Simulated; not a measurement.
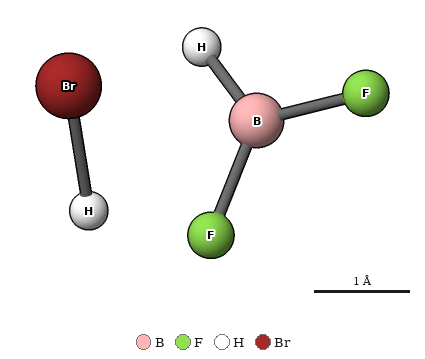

**Figure 1.** The starting structure (ball-and-stick view, seen at a tilt). Bond lengths as drawn: Br–H 1.49 Å, B–F 1.30 to 1.32 Å and B–H 1.19 Å.

**Geometry relaxation of BH2BrF2**

System: BH2BrF2.
Method: RHF/def2-SVP.

It belongs to a series of runs on one base structure; here: end point A relaxed.

Input:
```yaml
crystal:
  periodic: [false, false, false]
  atoms:
    - { symbol: B, position_ang: [-0.001549, -0.269348, -0.048663] }
    - { symbol: F, position_ang: [0.03213, -0.383883, 1.262844] }
    - { symbol: F, position_ang: [1.131923, -0.336801, -0.682907] }
    - { symbol: H, position_ang: [-1.032562, -0.1595, -0.624528] }
    - { symbol: Br, position_ang: [0.058555, 2.798309, 1.012506] }
    - { symbol: H, position_ang: [0.079305, 1.633823, 1.938048] }
basis:
  gaussian: { orbitals: def2-SVP }
hamiltonian:
  xc: hf
relax:
  f_tol: 0.03
  max_steps: 50
output:
  orbitals: {}
```

Launched with:
```bash
dft run input.yaml --threads 1 --pin off --max-ram 2048MiB --backend cpu --events-out ev --progress --plain --runs-dir out
```

Log:
```
The last accepted step is kept in [file] (removed where the run ends without a failure and the disk answers)
Engine: dft, aarch64-unknown-linux-gnu
Functional definition: HF
  exchange = exact_x
  correlation = 0
883 factors; integrals over basis functions are off by at most 5.0e-4 eV
mean field evaluation 1: about -76101.7294 eV, gradient 3.0e1 eV
mean field evaluation 2: about -76101.8376 eV, gradient 3.1e1 eV
mean field evaluation 4: about -76103.8203 eV, gradient 2.3e0 eV
mean field evaluation 8: about -76103.8487 eV, gradient 1.3e-1 eV
mean field -76103.84881011 eV, -2796.7648587301 hartree, gradient 2.5e-5 eV, S^2 0.000000; 0 other end points of the search recorded, 0 dependent functions left out
the calculation of the forces begins
reference -76103.84881011 eV, -2796.7648587301 hartree; 30, 30 occupied and 54, 54 virtual orbitals, 883 factors
relax step   1: F+E_penalty+E_count = -76103.84881011 eV  Δ(F+E_penalty+E_count) = +0.000e0 eV  max|allowed force component| = 1.687e0 eV/Å  Δτ_max = 0.0000 Å  (35 SCF iters, accepted)
these checks for a lower state are left out or cut short: starts, cluster_reference, orbital_swaps, neighbouring_geometries, increment
883 factors; integrals over basis functions are off by at most 5.1e-4 eV
mean field evaluation 16: about -76103.9767 eV, gradient 1.2e-3 eV
mean field -76103.97670764 eV, -2796.7695588775 hartree, gradient 2.7e-5 eV, S^2 0.000000; 0 other end points of the search recorded, 0 dependent functions left out
the calculation of the forces begins
reference -76103.97670764 eV, -2796.7695588775 hartree; 30, 30 occupied and 54, 54 virtual orbitals, 883 factors
relax step   2: F+E_penalty+E_count = -76103.97670764 eV  Δ(F+E_penalty+E_count) = -1.279e-1 eV  max|allowed force component| = 8.341e-1 eV/Å  Δτ_max = 0.1943 Å  (34 SCF iters, accepted)
these checks for a lower state are left out or cut short: starts, cluster_reference, orbital_swaps, neighbouring_geometries, increment
883 factors; integrals over basis functions are off by at most 4.7e-4 eV
mean field -76103.94531793 eV, -2796.7684053272 hartree, gradient 2.4e-5 eV, S^2 0.000000; 0 other end points of the search recorded, 0 dependent functions left out
the calculation of the forces begins
reference -76103.94531793 eV, -2796.7684053272 hartree; 30, 30 occupied and 54, 54 virtual orbitals, 883 factors
relax step   3: F+E_penalty+E_count = -76103.94531793 eV  Δ(F+E_penalty+E_count) = +3.139e-2 eV  max|allowed force component| = 1.315e0 eV/Å  Δτ_max = 0.1633 Å  (33 SCF iters, rejected (line search))
these checks for a lower state are left out or cut short: starts, cluster_reference, orbital_swaps, neighbouring_geometries, increment
883 factors; integrals over basis functions are off by at most 4.9e-4 eV
mean field evaluation 32: about -76103.8310 eV, gradient 1.2e-1 eV
mean field -76104.00222108 eV, -2796.7704964791 hartree, gradient 2.7e-5 eV, S^2 0.000000; 0 other end points of the search recorded, 0 dependent functions left out
the calculation of the forces begins
reference -76104.00222108 eV, -2796.7704964791 hartree; 30, 30 occupied and 54, 54 virtual orbitals, 883 factors
relax step   4: F+E_penalty+E_count = -76104.00222108 eV  Δ(F+E_penalty+E_count) = -2.551e-2 eV  max|allowed force component| = 2.871e-1 eV/Å  Δτ_max = 0.0816 Å  (35 SCF iters, accepted)
these checks for a lower state are left out or cut short: starts, cluster_reference, orbital_swaps, neighbouring_geometries, increment
883 factors; integrals over basis functions are off by at most 4.9e-4 eV
mean field -76104.00729638 eV, -2796.7706829929 hartree, gradient 5.5e-6 eV, S^2 0.000000; 0 other end points of the search recorded, 0 dependent functions left out
the calculation of the forces begins
reference -76104.00729638 eV, -2796.7706829929 hartree; 30, 30 occupied and 54, 54 virtual orbitals, 883 factors
relax step   5: F+E_penalty+E_count = -76104.00729638 eV  Δ(F+E_penalty+E_count) = -5.075e-3 eV  max|allowed force component| = 2.127e-1 eV/Å  Δτ_max = 0.0457 Å  (35 SCF iters, accepted)
these checks for a lower state are left out or cut short: starts, cluster_reference, orbital_swaps, neighbouring_geometries, increment
883 factors; integrals over basis functions are off by at most 4.9e-4 eV
mean field -76104.01736758 eV, -2796.7710531028 hartree, gradient 3.8e-6 eV, S^2 0.000000; 0 other end points of the search recorded, 0 dependent functions left out
the calculation of the forces begins
reference -76104.01736758 eV, -2796.7710531028 hartree; 30, 30 occupied and 54, 54 virtual orbitals, 883 factors
relax step   6: F+E_penalty+E_count = -76104.01736758 eV  Δ(F+E_penalty+E_count) = -1.007e-2 eV  max|allowed force component| = 1.539e-1 eV/Å  Δτ_max = 0.1486 Å  (35 SCF iters, accepted)
these checks for a lower state are left out or cut short: starts, cluster_reference, orbital_swaps, neighbouring_geometries, increment
883 factors; integrals over basis functions are off by at most 4.8e-4 eV
mean field evaluation 64: about -76104.0197 eV, gradient 1.2e-4 eV
mean field -76104.01965855 eV, -2796.7711372945 hartree, gradient 5.5e-6 eV, S^2 0.000000; 0 other end points of the search recorded, 0 dependent functions left out
the calculation of the forces begins
reference -76104.01965855 eV, -2796.7711372945 hartree; 30, 30 occupied and 54, 54 virtual orbitals, 883 factors
relax step   7: F+E_penalty+E_count = -76104.01965855 eV  Δ(F+E_penalty+E_count) = -2.291e-3 eV  max|allowed force component| = 1.346e-1 eV/Å  Δτ_max = 0.0886 Å  (34 SCF iters, accepted)
these checks for a lower state are left out or cut short: starts, cluster_reference, orbital_swaps, neighbouring_geometries, increment
883 factors; integrals over basis functions are off by at most 4.8e-4 eV
mean field -76104.01956843 eV, -2796.7711339826 hartree, gradient 4.0e-6 eV, S^2 0.000000; 0 other end points of the search recorded, 0 dependent functions left out
the calculation of the forces begins
reference -76104.01956843 eV, -2796.7711339826 hartree; 30, 30 occupied and 54, 54 virtual orbitals, 883 factors
relax step   8: F+E_penalty+E_count = -76104.01956843 eV  Δ(F+E_penalty+E_count) = +9.012e-5 eV  max|allowed force component| = 1.101e-1 eV/Å  Δτ_max = 0.0218 Å  (36 SCF iters, rejected (line search))
these checks for a lower state are left out or cut short: starts, cluster_reference, orbital_swaps, neighbouring_geometries, increment
883 factors; integrals over basis functions are off by at most 4.8e-4 eV
mean field -76104.01993782 eV, -2796.7711475574 hartree, gradient 5.6e-6 eV, S^2 0.000000; 0 other end points of the search recorded, 0 dependent functions left out
the calculation of the forces begins
reference -76104.01993782 eV, -2796.7711475574 hartree; 30, 30 occupied and 54, 54 virtual orbitals, 883 factors
relax step   9: F+E_penalty+E_count = -76104.01993782 eV  Δ(F+E_penalty+E_count) = -2.793e-4 eV  max|allowed force component| = 1.160e-1 eV/Å  Δτ_max = 0.0109 Å  (36 SCF iters, accepted)
these checks for a lower state are left out or cut short: starts, cluster_reference, orbital_swaps, neighbouring_geometries, increment
883 factors; integrals over basis functions are off by at most 4.8e-4 eV
mean field -76104.02038509 eV, -2796.7711639942 hartree, gradient 3.8e-6 eV, S^2 0.000000; 0 other end points of the search recorded, 0 dependent functions left out
the calculation of the forces begins
reference -76104.02038509 eV, -2796.7711639942 hartree; 30, 30 occupied and 54, 54 virtual orbitals, 883 factors
relax step  10: F+E_penalty+E_count = -76104.02038509 eV  Δ(F+E_penalty+E_count) = -4.473e-4 eV  max|allowed force component| = 5.852e-2 eV/Å  Δτ_max = 0.0551 Å  (36 SCF iters, accepted)
these checks for a lower state are left out or cut short: starts, cluster_reference, orbital_swaps, neighbouring_geometries, increment
883 factors; integrals over basis functions are off by at most 5.0e-4 eV
mean field evaluation 96: about -76104.0121 eV, gradient 1.1e0 eV
mean field -76104.01433459 eV, -2796.7709416424 hartree, gradient 3.9e-6 eV, S^2 0.000000; 0 other end points of the search recorded, 0 dependent functions left out
the calculation of the forces begins
reference -76104.01433459 eV, -2796.7709416424 hartree; 30, 30 occupied and 54, 54 virtual orbitals, 883 factors
relax step  11: F+E_penalty+E_count = -76104.01433459 eV  Δ(F+E_penalty+E_count) = +6.051e-3 eV  max|allowed force component| = 4.308e-1 eV/Å  Δτ_max = 0.0497 Å  (35 SCF iters, rejected (line search))
these checks for a lower state are left out or cut short: starts, cluster_reference, orbital_swaps, neighbouring_geometries, increment
883 factors; integrals over basis functions are off by at most 4.9e-4 eV
mean field -76104.02073417 eV, -2796.7711768227 hartree, gradient 4.0e-6 eV, S^2 0.000000; 0 other end points of the search recorded, 0 dependent functions left out
the calculation of the forces begins
reference -76104.02073417 eV, -2796.7711768227 hartree; 30, 30 occupied and 54, 54 virtual orbitals, 883 factors
relax step  12: F+E_penalty+E_count = -76104.02073417 eV  Δ(F+E_penalty+E_count) = -3.491e-4 eV  max|allowed force component| = 1.838e-2 eV/Å  Δτ_max = 0.0248 Å  (35 SCF iters, accepted)
883 factors; integrals over basis functions are off by at most 4.9e-4 eV
mean field evaluation 128: about -76104.0207 eV, gradient 1.2e-1 eV
```

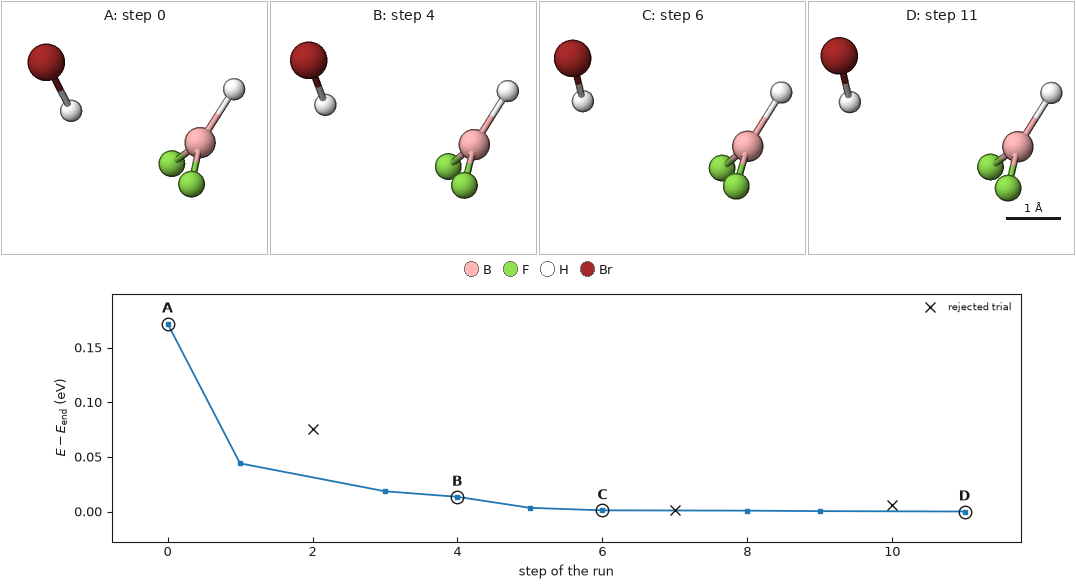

**Figure 2.** Frames of the relaxation (ball-and-stick view, seen at a tilt) above the curves, on which the letters mark them (the first geometry is step 0 here and step 1 in the log).

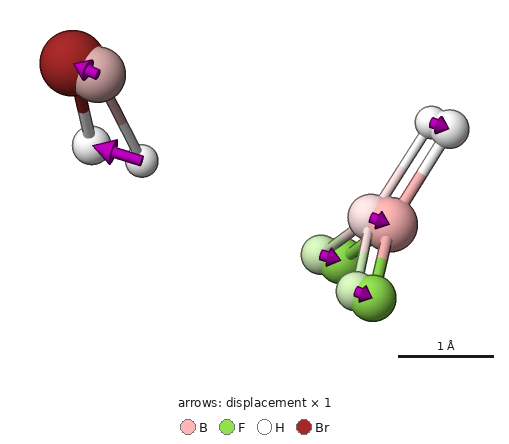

**Figure 3.** Start (faint) and end (solid) with the displacements as pink arrows, at true length (ball-and-stick view, seen at a tilt). The two geometries are laid on each other by the best rigid fit. The energy falls by 0.172 eV in 11 geometry steps. The largest force component goes from 1.7 to 0.018 eV/Å. The line search rejected the trial steps at points 2, 7, 10 (counted from 0) and went back. The atom that moves furthest after the best rigid fit is H6 (0.56 Å). Largest moves by element: H 0.56 Å, Br 0.31 Å, F 0.23 Å, B 0.22 Å. Distances before and after: Br5–H6 1.488 → 1.408 Å, B1–F2 1.317 → 1.308 Å. (Atoms are counted from 1 in the order of the input.)

```
mean field -76104.02073417 eV, -2796.7711768227 hartree, gradient 5.6e-6 eV, S^2 0.000000; 1 other end points of the search recorded, 0 dependent functions left out
the calculation of the forces begins
reference -76104.02073417 eV, -2796.7711768227 hartree; 30, 30 occupied and 54, 54 virtual orbitals, 883 factors
Total energy: -76104.02073417 eV, -2796.7711768227 hartree
Atom 0 at    -0.006953    -0.459049    -0.163854 Å, force     0.009352    -0.003227     0.018383 eV/Å
Atom 1 at     0.010710    -0.572946     1.138686 Å, force    -0.003551     0.006172    -0.015470 eV/Å
Atom 2 at     1.133848    -0.506111    -0.790581 Å, force    -0.004757     0.000026    -0.002107 eV/Å
Atom 3 at    -1.031257    -0.337419    -0.753005 Å, force    -0.001094    -0.000995    -0.001444 eV/Å
Atom 4 at     0.028623     3.045747     1.188333 Å, force     0.000044     0.002085    -0.001765 eV/Å
Atom 5 at     0.132832     2.112379     2.237721 Å, force     0.000007    -0.004060     0.002403 eV/Å
Dipole moment:    -0.173128    -0.091148     0.075604 e Å
```

Trajectory as extended XYZ (Å, eV, eV/Å), 12 frames, from step=1 to step=12:
```
6
Properties=species:S:1:pos:R:3:forces:R:3 step=1 energy=-76103.84881
B    -0.0015   -0.2693   -0.0487    0.0166  -0.2019   0.0235
F     0.0321   -0.3839    1.2628   -0.0201  -0.2228  -0.1756
F     1.1319   -0.3368   -0.6829    0.0038   0.0003   0.0014
H    -1.0326   -0.1595   -0.6245   -0.0107  -0.0005   0.0099
Br    0.0586    2.7983    1.0125    0.0287  -1.2626   1.2294
H     0.0793    1.6338    1.9380   -0.0183   1.6875  -1.0887
6
Properties=species:S:1:pos:R:3:forces:R:3 step=2 energy=-76103.97671
B    -0.0101   -0.4038   -0.0920    0.2407   0.8341   0.2340
F     0.0223   -0.4971    1.2200   -0.0511  -0.2879  -0.3013
F     1.1352   -0.3672   -0.7158   -0.1844  -0.3068   0.0360
H    -1.0354   -0.2194   -0.6637   -0.0075  -0.3393  -0.0242
Br    0.0693    2.9472    1.1267   -0.0035  -0.0502   0.0973
H     0.0864    1.8229    1.9821    0.0057   0.1501  -0.0418
6
Properties=species:S:1:pos:R:3:forces:R:3 step=3 energy=-76103.94532 accepted=F
B     0.0057   -0.3649   -0.1005    0.7659  -1.3148   0.3675
F     0.0543   -0.6554    1.1959   -0.1482   0.5921  -0.8664
F     1.1399   -0.5017   -0.7603   -0.7435   0.4182   0.3423
H    -1.0288   -0.1826   -0.6586    0.1203   0.3106   0.1050
Br    0.0342    3.0491    1.1776   -0.0125   0.5623  -0.4515
H     0.0624    1.9380    2.0032    0.0181  -0.5683   0.5032
6
Properties=species:S:1:pos:R:3:forces:R:3 step=4 energy=-76104.00222
B    -0.0046   -0.3470   -0.0949    0.1348  -0.2871   0.1287
F     0.0205   -0.5084    1.2079    0.0029   0.0545  -0.1440
F     1.1324   -0.3966   -0.7288   -0.0437   0.0580   0.0261
H    -1.0310   -0.2261   -0.6701   -0.0974   0.0759  -0.0632
Br    0.0615    2.8946    1.0919   -0.0015   0.0926  -0.0163
H     0.0890    1.8661    2.0513    0.0049   0.0060   0.0687
6
Properties=species:S:1:pos:R:3:forces:R:3 step=5 energy=-76104.00730
B    -0.0055   -0.3611   -0.1035    0.1043  -0.2127   0.1392
F     0.0188   -0.5180    1.1992    0.0039   0.0388  -0.1336
F     1.1322   -0.4002   -0.7360   -0.0246   0.0376   0.0127
H    -1.0324   -0.2424   -0.6797   -0.0860   0.0546  -0.0605
Br    0.0642    2.9038    1.0960   -0.0026   0.0939  -0.0273
H     0.0906    1.9006    2.0813    0.0051  -0.0121   0.0695
6
Properties=species:S:1:pos:R:3:forces:R:3 step=6 energy=-76104.01737
B    -0.0081   -0.4110   -0.1326    0.0353  -0.0187   0.1539
F     0.0148   -0.5594    1.1697    0.0029   0.0019  -0.1214
F     1.1317   -0.4202   -0.7617   -0.0055  -0.0128  -0.0091
H    -1.0368   -0.2955   -0.7114   -0.0326  -0.0036  -0.0403
Br    0.0709    2.9520    1.1192   -0.0030  -0.0048   0.0427
H     0.0953    2.0166    2.1740    0.0029   0.0380  -0.0259
6
Properties=species:S:1:pos:R:3:forces:R:3 step=7 energy=-76104.01966
B    -0.0081   -0.4395   -0.1497    0.0112  -0.0302   0.1346
F     0.0135   -0.5980    1.1506    0.0055   0.0214  -0.1133
F     1.1320   -0.4448   -0.7788   -0.0133  -0.0027  -0.0038
H    -1.0376   -0.3205   -0.7292   -0.0027   0.0040  -0.0249
Br    0.0680    2.9943    1.1426   -0.0042   0.0202  -0.0120
H     0.1001    2.0911    2.2219    0.0035  -0.0128   0.0194
6
Properties=species:S:1:pos:R:3:forces:R:3 step=8 energy=-76104.01957 accepted=F
B    -0.0072   -0.4411   -0.1495    0.0206  -0.0270   0.1101
F     0.0105   -0.6040    1.1496    0.0088   0.0198  -0.0849
F     1.1337   -0.4572   -0.7773   -0.0078  -0.0020  -0.0013
H    -1.0333   -0.3078   -0.7306   -0.0216   0.0037  -0.0318
Br    0.0470    2.9984    1.1467   -0.0079   0.0893  -0.0967
H     0.1171    2.0942    2.2184    0.0079  -0.0838   0.1046
6
Properties=species:S:1:pos:R:3:forces:R:3 step=9 energy=-76104.01994
B    -0.0078   -0.4429   -0.1521    0.0038  -0.0228   0.1160
F     0.0127   -0.5967    1.1483    0.0064   0.0175  -0.0965
F     1.1323   -0.4539   -0.7810   -0.0072  -0.0030  -0.0040
H    -1.0364   -0.3218   -0.7330   -0.0025   0.0024  -0.0215
Br    0.0608    3.0000    1.1475   -0.0034   0.0157  -0.0080
H     0.1062    2.0980    2.2276    0.0029  -0.0097   0.0141
6
Properties=species:S:1:pos:R:3:forces:R:3 step=10 energy=-76104.02038
B    -0.0061   -0.4537   -0.1616   -0.0106  -0.0585   0.0037
F     0.0079   -0.5871    1.1390    0.0142   0.0226  -0.0134
F     1.1344   -0.5009   -0.7891    0.0011   0.0169   0.0134
H    -1.0294   -0.3254   -0.7507   -0.0050   0.0194  -0.0049
Br    0.0207    3.0281    1.1727    0.0069  -0.0409   0.0516
H     0.1403    2.1216    2.2470   -0.0066   0.0405  -0.0504
6
Properties=species:S:1:pos:R:3:forces:R:3 step=11 energy=-76104.01433 accepted=F
B    -0.0081   -0.4929   -0.1763    0.0441   0.4308   0.0231
F     0.0083   -0.5622    1.1297   -0.0034  -0.1342  -0.0665
F     1.1354   -0.5298   -0.8011   -0.0525  -0.1358   0.0325
H    -1.0285   -0.3445   -0.7692    0.0123  -0.1591   0.0159
Br    0.0108    3.0648    1.2048    0.0127  -0.0710   0.0904
H     0.1500    2.1473    2.2694   -0.0131   0.0693  -0.0954
6
Properties=species:S:1:pos:R:3:forces:R:3 step=12 energy=-76104.02073
B    -0.0070   -0.4590   -0.1639    0.0094  -0.0032   0.0184
F     0.0107   -0.5729    1.1387   -0.0036   0.0062  -0.0155
F     1.1338   -0.5061   -0.7906   -0.0048   0.0000  -0.0021
H    -1.0313   -0.3374   -0.7530   -0.0011  -0.0010  -0.0014
Br    0.0286    3.0457    1.1883    0.0000   0.0021  -0.0018
H     0.1328    2.1124    2.2377    0.0000  -0.0041   0.0024
```

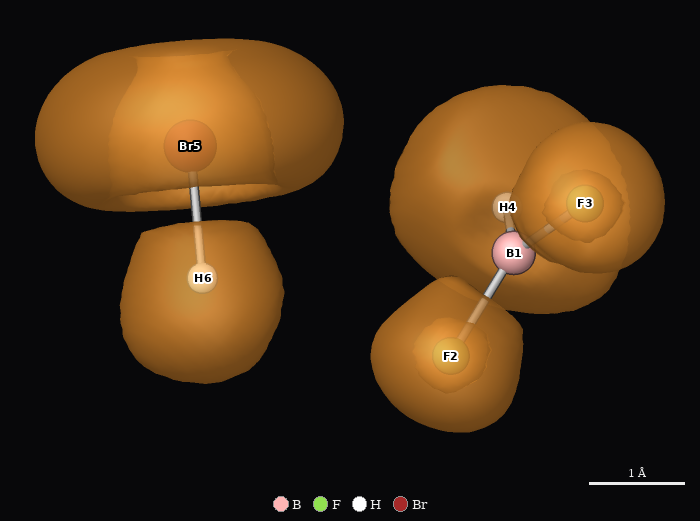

**Figure 4.** Isosurface of the ELF at 0.75 (orange), seen at a tilt. Core shells and regions of very low density are left out.

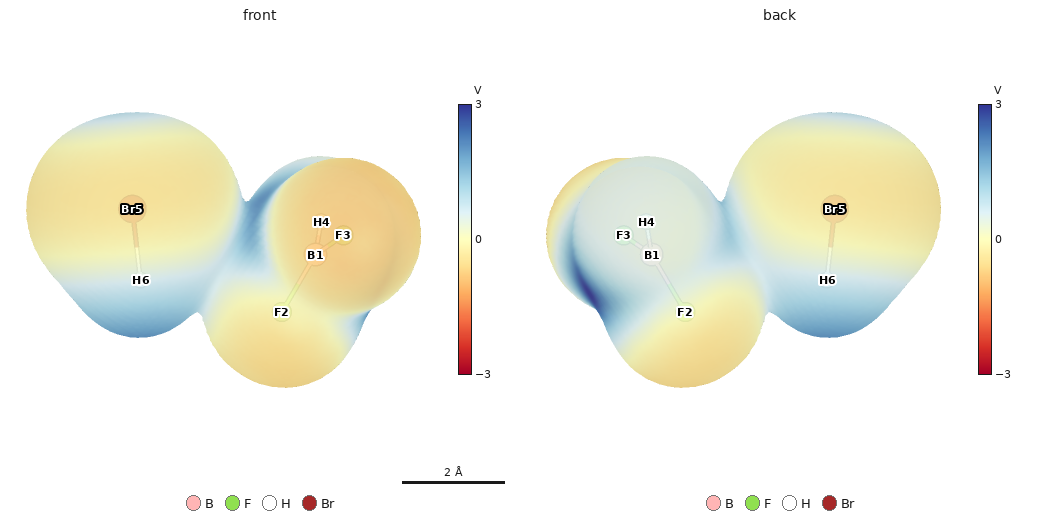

**Figure 5.** The electrostatic potential painted on the density surface at 0.002 e/bohr³, seen at a tilt and from behind; the colour scale runs from red (negative) to blue (positive).

Summary:

| quantity | value |
| --- | --- |
| outcome | converged |
| total energy | −76104.0207 eV |
| mean-field energy | −76104.0207 eV |
| largest force (length of the vector) at the end | 0.021 eV/Å |
| hardware | 1 thread of Arm Neoverse V1, 24 GiB of memory available, shared host |
| wall time | 21 s |
| peak memory | 0.16 GiB |
